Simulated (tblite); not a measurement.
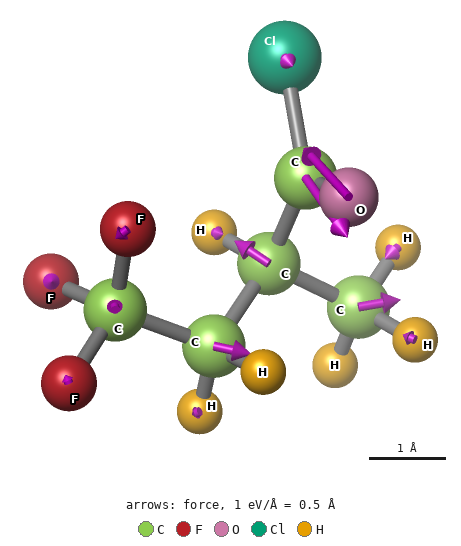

Starting geometry of C₅H₆ClF₃O with the computed forces as purple arrows. The picture is a ball-and-stick view, seen at a tilt.

Theory: GFN2-xTB geometry optimisation, gas phase in tblite. 

What follows when this structure is relaxed?

It isn't relaxed: the largest force vector, on the O atom, is 2.86 eV/Å. The final displacements have little in common with the starting forces (cosine between the two patterns 0.12). The energy falls by 3.99 kcal/mol in 70 geometry steps. The atom that moves furthest after the best rigid fit is the Cl atom (0.53 Å). Largest moves by element: Cl 0.53 Å, F 0.25 Å, H 0.18 Å, O 0.16 Å, C 0.10 Å. Among the contacts that change: C–O 1.223 → 1.184 Å, C–C 1.530 → 1.509 Å, C–H 1.107 → 1.087 Å, C–C 1.515 → 1.534 Å. Among the angles between lasting bonds that change: C–C–O 120.6° → 127.4°, O–C–Cl 126.2° → 120.6°, C–C–H 107.8° → 110.2°. Cost: 0.53 s on 1 thread of Arm Neoverse V1 (shared host).
